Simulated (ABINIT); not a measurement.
Run report: Ti2Br, positron calculation (part 1 of 2)

System: Ti2Br (P4/mmm, 3 atoms in the cell).
Method: Kohn-Sham DFT of a periodic cell, PBE, JTH PAW PBE v2.0, no spin polarisation (ABINIT 10.8.3).

The structure was built on a prototype by a generator; it need not be a known phase.

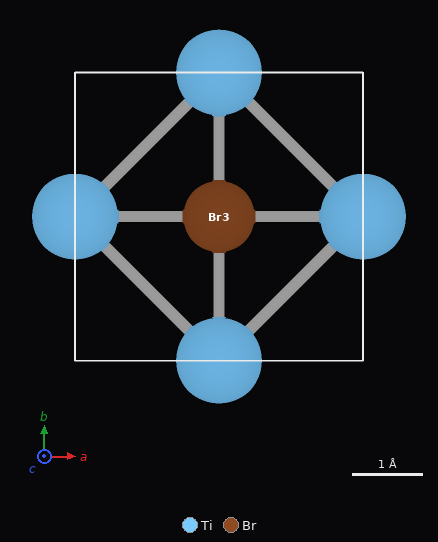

*The input geometry (ball-and-stick view of the cell of the calculation, along the c axis; atoms are numbered from 1 in the order of the input). An atom can appear more than once, as a periodic image.*

## Input
```
# Datasets
ndtset 2

# Pseudopotentials
pp_dirpath "./"
pseudos "Ti.GGA_PBE-JTH.xml, Br.GGA_PBE-JTH.xml"

# Structure
structure "poscar:POSCAR"
natom 3

# Plane-wave basis
ecut 176.874011 eV
pawecutdg 13.0
pawovlp 30

# Exchange and correlation
ixc 11

# SCF cycle
nstep 80

# Output
iomode 3
prteig 0
prtebands 0
prtwf 0

# Dataset 1: electrons
kptopt1 1
ngkpt1 5 5 4
nshiftk1 1
shiftk1 0.0 0.0 0.0
nband1 20
occopt1 3
tsmear1 0.2 eV
tolvrs1 1.0e-10
prtden1 1

# Dataset 2: positron in the electrons' density
positron2 1
ixcpositron2 3
getden2 1
kptopt2 0
nkpt2 1
kpt2 0.0 0.0 0.0
nband2 1
occopt2 2
occ2 1.0
posocc2 1.0
toldfe2 1.0e-7
nline2 10
nnsclo2 2
optforces2 0
optstress2 0
prtden2 0
```

## File POSCAR
```
Ti2Br
1.0
    4.1325754900      0.0000000000      0.0000000000
    0.0000000000      4.1325754900      0.0000000000
    0.0000000000      0.0000000000      4.4638796600
Ti Br
2 1
Direct
    0.0000000000      0.5000000000      0.5000000000  Ti
    0.5000000000      0.0000000000      0.5000000000  Ti
    0.5000000000      0.5000000000      0.5000000000  Br
```

Machine: 1 thread of Arm Neoverse V1, 112 GiB of memory available, shared host.

Launched with:
```bash
abinit run.abi > log 2>&1
```

## Log
```
.Version 10.8.3 of ABINIT
 DATASET    1 : space group P4/m m m (#123); Bravais tP (primitive tetrag.)
================================================================================
 Values of the parameters that define the memory need for DATASET  1.
     intxc =       0    ionmov =       0      iscf =      17    lmnmax =      18
     lnmax =       6     mgfft =      20  mpssoang =       3    mqgrid =    3001
     natom =       3  nloc_mem =       2    nspden =       1   nspinor =       1
    nsppol =       1      nsym =      16    n1xccc =       1    ntypat =       2
    occopt =       3   xclevel =       2
       mpw =         416          nfft =        6480          nkpt =          18
 PAW method is used; the additional fine FFT grid is defined by:
   mgfftf=        30    nfftf =     21870
================================================================================
================================================================================

 DATASET    2 : space group P4/m m m (#123); Bravais tP (primitive tetrag.)
================================================================================
 Values of the parameters that define the memory need for DATASET  2.
     intxc =       0    ionmov =       0      iscf =      17    lmnmax =      18
     lnmax =       6     mgfft =      20  mpssoang =       3    mqgrid =    3001
     natom =       3  nloc_mem =       2    nspden =       1   nspinor =       1
    nsppol =       1      nsym =      16    n1xccc =       1    ntypat =       2
    occopt =       2   xclevel =       2
       mpw =         203          nfft =        6480          nkpt =           1
 PAW method is used; the additional fine FFT grid is defined by:
   mgfftf=        30    nfftf =     21870
================================================================================
================================================================================

--------------------------------------------------------------------------------
------------- Echo of variables that govern the present computation ------------
--------------------------------------------------------------------------------
 -outvars: echo values of preprocessed input variables --------
            acell      1.0000000000E+00  1.0000000000E+00  1.0000000000E+00 Bohr
              amu      4.78800000E+01  7.99040000E+01
             ecut      6.50000001E+00 Hartree
           getden1          0
           getden2          1
              ixc          11
      ixcpositron1          1
      ixcpositron2          3
           jdtset        1    2
           kptopt1          1
           kptopt2          0
         kptrlatt        5    0    0      0    5    0      0    0    4
          kptrlen1     3.37420401E+01
          kptrlen2     3.00000000E+01
            natom           3
            nband1         20
            nband2          1
           ndtset           2
            ngfft          18      18      20
          ngfftdg          27      27      30
             nkpt1         18
             nkpt2          1
            nline1          4
            nline2         10
           nnsclo1          0
           nnsclo2          2
            nstep          80
             nsym          16
           ntypat           2
           occopt1          3
           occopt2          2
        optforces1          2
        optforces2          0
        optstress1          1
        optstress2          0
        pawecutdg      1.30000000E+01 Hartree
          pawovlp      3.0000000000E+01
         positron1          0
         positron2          1
           prtden1          1
           prtden2          0
        prtebands           0
           prteig           0
            prtwf           0
            rprim      7.8094358707E+00  0.0000000000E+00  0.0000000000E+00
                       0.0000000000E+00  7.8094358707E+00  0.0000000000E+00
                       0.0000000000E+00  0.0000000000E+00  8.4355100164E+00
           shiftk1     0.00000000E+00  0.00000000E+00  0.00000000E+00
           shiftk2     5.00000000E-01  5.00000000E-01  5.00000000E-01
          spgroup         123
           toldfe1     0.00000000E+00 Hartree
           toldfe2     1.00000000E-07 Hartree
           tolvrs1     1.00000000E-10
           tolvrs2     0.00000000E+00
           tsmear1     7.34986444E-03 Hartree
           tsmear2     1.00000000E-02 Hartree
            typat      1  1  2
           useylm           1
           xangst      0.0000000000E+00  2.0662877450E+00  2.2319398300E+00
                       2.0662877450E+00  0.0000000000E+00  2.2319398300E+00
                       2.0662877450E+00  2.0662877450E+00  2.2319398300E+00
            xcart      0.0000000000E+00  3.9047179354E+00  4.2177550082E+00
                       3.9047179354E+00  0.0000000000E+00  4.2177550082E+00
                       3.9047179354E+00  3.9047179354E+00  4.2177550082E+00
             xred      0.0000000000E+00  5.0000000000E-01  5.0000000000E-01
                       5.0000000000E-01  0.0000000000E+00  5.0000000000E-01
                       5.0000000000E-01  5.0000000000E-01  5.0000000000E-01
            znucl       22.00000   35.00000

================================================================================

 chkinp: Checking input parameters for consistency, jdtset=   1.

 chkinp: Checking input parameters for consistency, jdtset=   2.

================================================================================
== DATASET  1 ==================================================================

--- !DatasetInfo
iteration_state: {dtset: 1, }
dimensions: {natom: 3, nkpt: 18, mband: 20, nsppol: 1, nspinor: 1, nspden: 1, mpw: 416, }
cutoff_energies: {ecut:   6.5, pawecutdg:  13.0, }
electrons: {nelect:   3.10000000E+01, charge:   0.00000000E+00, occopt:   3.00000000E+00, tsmear:   7.34986444E-03, }
meta: {optdriver: 0, ionmov: 0, optcell: 0, iscf: 17, paral_kgb: 0, }
...

 Exchange-correlation functional for the present dataset will be:
  GGA: Perdew-Burke-Ernzerhof functional - ixc=11
  J.P.Perdew, K.Burke, M.Ernzerhof, PRL 77, 3865 (1996)

 Real(R)+Recip(G) space primitive vectors, cartesian coordinates (Bohr,Bohr^-1):
 R(1)=  7.8094359  0.0000000  0.0000000  G(1)=  0.1280502  0.0000000  0.0000000
 R(2)=  0.0000000  7.8094359  0.0000000  G(2)=  0.0000000  0.1280502  0.0000000
 R(3)=  0.0000000  0.0000000  8.4355100  G(3)=  0.0000000  0.0000000  0.1185465
 Unit cell volume ucvol=  5.1445888E+02 bohr^3
 Angles (23,13,12)=  9.00000000E+01  9.00000000E+01  9.00000000E+01 degrees

 Coarse grid specifications (used for wave-functions):

 getcut: wavevector=  0.0000  0.0000  0.0000  ngfft=  18  18  20
         ecut(hartree)=      6.500   => boxcut(ratio)=   2.00831

 Fine grid specifications (used for densities):

 getcut: wavevector=  0.0000  0.0000  0.0000  ngfft=  27  27  30
         ecut(hartree)=     13.000   => boxcut(ratio)=   2.05124

--- Pseudopotential description ------------------------------------------------
- pspini: atom type   1  psp file is ./Ti.GGA_PBE-JTH.xml
 Pseudopotential format is: paw10
 basis_size (lnmax)=  6 (lmn_size= 18), orbitals=   0   0   1   1   2   2
 Spheres core radius: rc_sph= 2.30802695
 Shapefunction is BESSEL type: shapef(r,l)=aa(1,l)*jl(q(1,l)*r)+aa(2,l)*jl(q(2,l)*r)
 Radius for shape functions =  2.01037111
 Compensation charge density is not taken into account in XC energy/potential

- pspini: atom type   2  psp file is ./Br.GGA_PBE-JTH.xml
 Pseudopotential format is: paw10
 basis_size (lnmax)=  4 (lmn_size=  8), orbitals=   0   0   1   1
 Spheres core radius: rc_sph= 2.20918964
 Shapefunction is BESSEL type: shapef(r,l)=aa(1,l)*jl(q(1,l)*r)+aa(2,l)*jl(q(2,l)*r)
 Radius for shape functions =  2.00422552
 Compensation charge density is not taken into account in XC energy/potential

   2.50985201E+03                                ecore*ucvol(ha*bohr**3)
--------------------------------------------------------------------------------

================================================================================

--- !BeginCycle
iteration_state: {dtset: 1, }
solver: {iscf: 17, nstep: 80, nline: 4, wfoptalg: 10, }
tolerances: {tolvrs: 1.00E-10, }
...

     iter   Etot(hartree)      deltaE(h)  residm     nres2
 ETOT  1  -129.24702791476    -1.292E+02 3.210E+00 6.777E+00
 ETOT  2  -130.26366577752    -1.017E+00 1.103E-02 1.721E+00
 ETOT  3  -130.22628508929     3.738E-02 2.965E-03 9.497E-02
 ETOT  4  -130.22376729629     2.518E-03 4.268E-04 8.752E-03
 ETOT  5  -130.22386313421    -9.584E-05 1.970E-04 3.036E-03
 ETOT  6  -130.22380030251     6.283E-05 3.142E-04 2.123E-04
 ETOT  7  -130.22380955589    -9.253E-06 1.099E-04 2.905E-05
 ETOT  8  -130.22381129524    -1.739E-06 1.541E-04 2.175E-06
 ETOT  9  -130.22381145379    -1.586E-07 1.275E-04 9.808E-08
 ETOT 10  -130.22381146310    -9.308E-09 1.395E-04 1.724E-08
 ETOT 11  -130.22381146898    -5.887E-09 1.158E-04 3.008E-09
 ETOT 12  -130.22381147238    -3.393E-09 1.135E-04 2.905E-10
 ETOT 13  -130.22381147540    -3.028E-09 8.651E-05 1.776E-11

 At SCF step   13       nres2   =  1.78E-11 < tolvrs=  1.00E-10 =>converged.

 Cartesian components of stress tensor (hartree/bohr^3)
  sigma(1 1)=  1.66752850E-03  sigma(3 2)=  0.00000000E+00
  sigma(2 2)=  1.66752850E-03  sigma(3 1)=  0.00000000E+00
  sigma(3 3)=  3.68157392E-03  sigma(2 1)=  0.00000000E+00

--- !ResultsGS
iteration_state: {dtset: 1, }
comment   : Summary of ground state results
lattice_vectors:
- [  7.8094359,   0.0000000,   0.0000000, ]
- [  0.0000000,   7.8094359,   0.0000000, ]
- [  0.0000000,   0.0000000,   8.4355100, ]
lattice_lengths: [   7.80944,    7.80944,    8.43551, ]
lattice_angles: [ 90.000,  90.000,  90.000, ] # degrees, (23, 13, 12)
lattice_volume:   5.1445888E+02
convergence: {deltae: -3.028E-09, res2:  1.776E-11, residm:  8.651E-05, diffor: null, }
etotal    :  -1.30223811E+02
entropy   :   0.00000000E+00
fermie    :   1.38883454E-01
cartesian_stress_tensor: # hartree/bohr^3
- [  1.66752850E-03,   0.00000000E+00,   0.00000000E+00, ]
- [  0.00000000E+00,   1.66752850E-03,   0.00000000E+00, ]
- [  0.00000000E+00,   0.00000000E+00,   3.68157392E-03, ]
pressure_GPa:  -6.8812E+01
xred      :
- [  0.0000E+00,   5.0000E-01,   5.0000E-01, Ti]
- [  5.0000E-01,   0.0000E+00,   5.0000E-01, Ti]
- [  5.0000E-01,   5.0000E-01,   5.0000E-01, Br]
cartesian_forces: # hartree/bohr
- [ -0.00000000E+00,  -0.00000000E+00,  -0.00000000E+00, ]
- [ -0.00000000E+00,  -0.00000000E+00,  -0.00000000E+00, ]
- [ -0.00000000E+00,  -0.00000000E+00,  -0.00000000E+00, ]
force_length_stats: {min:   0.00000000E+00, max:   0.00000000E+00, mean:   0.00000000E+00, }
...

 Integrated electronic density in atomic spheres:
 ------------------------------------------------
 Atom  Sphere_radius  Integrated_density
    1        2.30803         10.60065154
    2        2.30803         10.60065154
    3        2.20919          5.62257021

================================================================================

 ----iterations are completed or convergence reached----

 Mean square residual over all n,k,spin=   37.968E-08; max=  86.505E-06
 reduced coordinates (array xred) for    3 atoms
       0.000000000000      0.500000000000      0.500000000000
       0.500000000000      0.000000000000      0.500000000000
       0.500000000000      0.500000000000      0.500000000000
 rms dE/dt=  0.0000E+00; max dE/dt=  0.0000E+00; dE/dt below (all hartree)
    1       0.000000000000      0.000000000000      0.000000000000
    2       0.000000000000      0.000000000000      0.000000000000
    3       0.000000000000      0.000000000000      0.000000000000

 cartesian coordinates (angstrom) at end:
    1      0.00000000000000     2.06628774500000     2.23193983000000
    2      2.06628774500000     0.00000000000000     2.23193983000000
    3      2.06628774500000     2.06628774500000     2.23193983000000

 cartesian forces (hartree/bohr) at end:
    1     -0.00000000000000    -0.00000000000000    -0.00000000000000
    2     -0.00000000000000    -0.00000000000000    -0.00000000000000
    3     -0.00000000000000    -0.00000000000000    -0.00000000000000
 frms,max,avg= 0.0000000E+00 0.0000000E+00   0.000E+00  0.000E+00  0.000E+00 h/b
```

The ABINIT run behind this (3 atoms in its input) needed 7.5 s of wall time on one thread of Arm Neoverse V1. The machine was shared with other jobs.
